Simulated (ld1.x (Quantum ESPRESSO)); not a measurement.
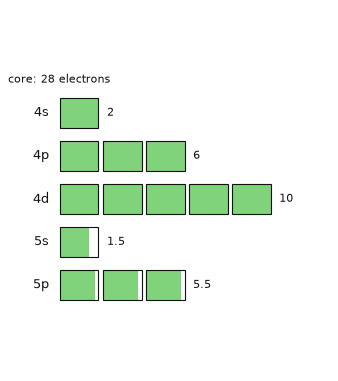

The valence shells of the reference configuration: a box for each of the 2l + 1 orbitals, shaded by the share of the shell that is filled, with the electron count at the right.

Pseudopotential generation, with input and output: I

- system: iodine (I, Z = 53), core [Ar] 3d10, reference valence 4s2 4p6 4d10 5s1.5 5p5.5, valence charge 25.
- method: PAW potential, PBEsol, non-relativistic, made with ld1.x (Quantum ESPRESSO) 7.5

Input file:
```
 &input
   title='I', zed=53., rel=0, dft='PBESOL', iswitch=3,
   config='[Kr] 4d10 5s1.5 5p5.5',
   nld=3, rlderiv=1.55, eminld=-14.0, emaxld=5.0, deld=0.04
 /
 &inputp
   pseudotype=3, lpaw=.true., tm=.true., lloc=-2, rcloc=0.90,
   nlcc=.true., rcore=0.90,
   which_augfun='PSQ', rmatch_augfun_nc=.true.,
   file_pseudopw='I.UPF', file_wfcaegen='ae.wfc', file_wfcncgen='nc.wfc', file_beta='beta', file_chi='chi', file_wfcusgen='us.wfc'
 /
6
4S  1  0   2.00   0.00  1.00  1.15  0.0
5S  2  0   1.50   0.00  1.00  1.15  0.0
4P  2  1   6.00   0.00  1.20  1.40  0.0
5P  3  1   5.50   0.00  1.20  1.40  0.0
4D  3  2  10.00   0.00  0.95  1.05  0.0
4D  3  2   0.00  -0.30  0.95  1.05  0.0
 &test
   configts(1)='4s2 4p6 4d10 5s1.5 5p5.5'
 /
```

Hardware: 1 CPU thread, shared host.

Launched with:
```bash
ld1.x < I.in > I.out
```

Output:
```
     Program LD1 v.7.5
     --------------------------- All-electron run ----------------------------

     I

     atomic number is 53.00
     dft =PBESOL   lsd =0 sic =0 latt =0  beta=0.20 tr2=1.0E-14
     Exchange-correlation= PBESOL
                           (   1   4  10   8   0   0   0)
     mesh =1247 r(mesh) =  99.95380 a.u. xmin = -7.00 dx = 0.01250
     1 Ry =  13.60569312 eV

     n l     nl                  e(Ry)          e(Ha)          e(eV)
     1 0     1S 1( 2.00)     -2324.9763     -1162.4881    -31632.9137
     2 0     2S 1( 2.00)      -350.3373      -175.1687     -4766.5819
     2 1     2P 1( 6.00)      -329.2701      -164.6351     -4479.9485
     3 0     3S 1( 2.00)       -70.5715       -35.2857      -960.1735
     3 1     3P 1( 6.00)       -61.7096       -30.8548      -839.6025
     4 0     4S 1( 2.00)       -12.2900        -6.1450      -167.2135
     4 1     4P 1( 6.00)        -9.1910        -4.5955      -125.0504
     3 2     3D 1(10.00)       -45.2246       -22.6123      -615.3121
     4 2     4D 1(10.00)        -3.9080        -1.9540       -53.1712
     5 0     5S 1( 1.50)        -1.2014        -0.6007       -16.3463
     5 1     5P 1( 5.50)        -0.5431        -0.2715        -7.3890

     final scf error:  7.3E-15 reached in  38 iterations

     Etot =  -13834.228297 Ry,   -6917.114149 Ha, -188224.264803 eV

     Ekin =   13828.612888 Ry,    6914.306444 Ha,  188147.863275 eV
     Encl =  -32846.604513 Ry,  -16423.302257 Ha, -446900.821142 eV
     Eh   =    5530.006399 Ry,    2765.003200 Ha,   75239.570038 eV
     Exc  =    -346.243071 Ry,    -173.121536 Ha,   -4710.876974 eV

     normalization and overlap integrals

     s(1S/1S) =  1.000000  <r> =   0.0287  <r2> =    0.0011  r(max) =   0.0191
     s(2S/2S) =  1.000000  <r> =   0.1235  <r2> =    0.0179  r(max) =   0.1046
     s(2P/2P) =  1.000000  <r> =   0.1052  <r2> =    0.0134  r(max) =   0.0825
     s(3S/3S) =  1.000000  <r> =   0.3281  <r2> =    0.1228  r(max) =   0.2989
     s(3P/3P) =  1.000000  <r> =   0.3184  <r2> =    0.1174  r(max) =   0.2843
     s(4S/4S) =  1.000000  <r> =   0.7701  <r2> =    0.6697  r(max) =   0.7080
     s(4P/4P) =  1.000000  <r> =   0.8049  <r2> =    0.7378  r(max) =   0.7259
     s(3D/3D) =  1.000000  <r> =   0.2890  <r2> =    0.0987  r(max) =   0.2327
     s(4D/4D) =  1.000000  <r> =   0.9145  <r2> =    0.9783  r(max) =   0.7728
     s(5S/5S) =  1.000000  <r> =   2.0402  <r2> =    4.7173  r(max) =   1.7633
     s(5P/5P) =  1.000000  <r> =   2.4700  <r2> =    7.0365  r(max) =   2.0487

     ------------------------ End of All-electron run ------------------------

     --------------------- Generating PAW atomic setup --------------------

      Generating local potential from pseudized AE potential:
      Matching radius rcloc =   0.9000
      Enforcing V''(0)=0 (lloc=-2)

      Local pseudo, rcloc= 0.909 Estimated cut-off energy=    37.75 Ry

      Computing core charge for nlcc:

       r > 0.91 : true rho core
       r < 0.91 : rho core = a sin(br)/r    a=   0.43  b=   3.19

      Integrated core pseudo-charge :   0.14
      Wfc-us  4S rcutus= 1.138  Estimated cut-off energy=    41.81 Ry
      Wfc-us  5S rcutus= 1.138  Estimated cut-off energy=    82.42 Ry
      Wfc-us  4P rcutus= 1.391  Estimated cut-off energy=    45.28 Ry
      Wfc-us  5P rcutus= 1.391  Estimated cut-off energy=    84.79 Ry
      Wfc-us  4D rcutus= 1.056  Estimated cut-off energy=   104.07 Ry
      Wfc-us  4D rcutus= 1.056  Estimated cut-off energy=   121.18 Ry

     Required augmentation: PSQ   radius:    1.400000

     Q pseudized with Bessel functions
     Expected ecutrho=     462.7194 due to l1=  2   l2=  2

 %%%%%%%%%%%%%%%%%%%%%%%%%%%%%%%%%%%%%%%%%%%%%%%%%%%%%%%%%%%%%%%%%%%%%%%%%%%%%%
     Error in routine new_paw_hamiltonian (1):
     negative rho
 %%%%%%%%%%%%%%%%%%%%%%%%%%%%%%%%%%%%%%%%%%%%%%%%%%%%%%%%%%%%%%%%%%%%%%%%%%%%%%

     stopping ...
```

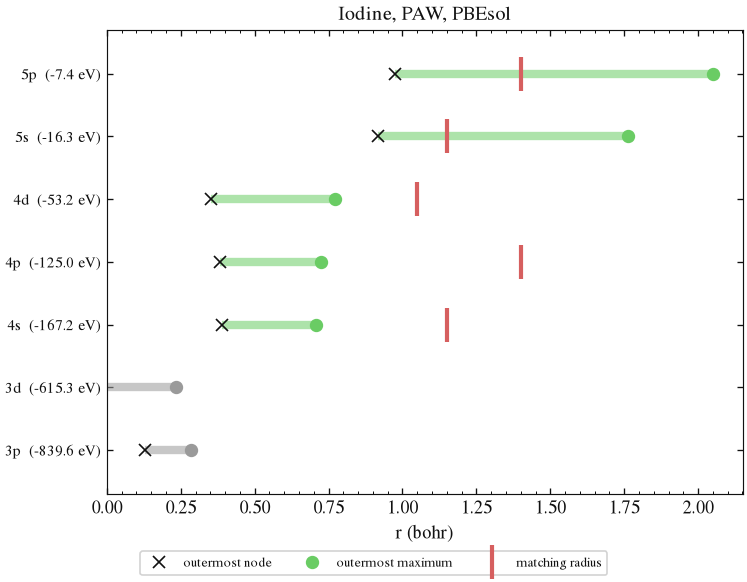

Outer shells of the all-electron reference atom: each bar runs from the outermost node (or the nucleus) to the outermost maximum of u(r); the tick is the radius chosen for the pseudo-wave. Shells without a tick have no pseudo-wave of their own. Levels, nodes and maxima are from ld1.x, non-relativistic.

- Radii against the shells: 4s: 1.15 bohr, outside the maximum; 4p: 1.40 bohr, outside the maximum; 4d: 1.05 bohr, outside the maximum; 5s: 1.15 bohr, between node and maximum; 5p: 1.40 bohr, between node and maximum.

Outcome:

| quantity | value |
| --- | --- |
| outcome | ended with an error |

What went wrong:

The generator stopped with the message “new_paw_hamiltonian: negative rho”. In words: the spherical valence density built from the smooth waves and the augmentation charge turned negative at some radius.

Time and hardware: the run behind this lasted 0.16 s of wall time on one thread (processor not recorded).
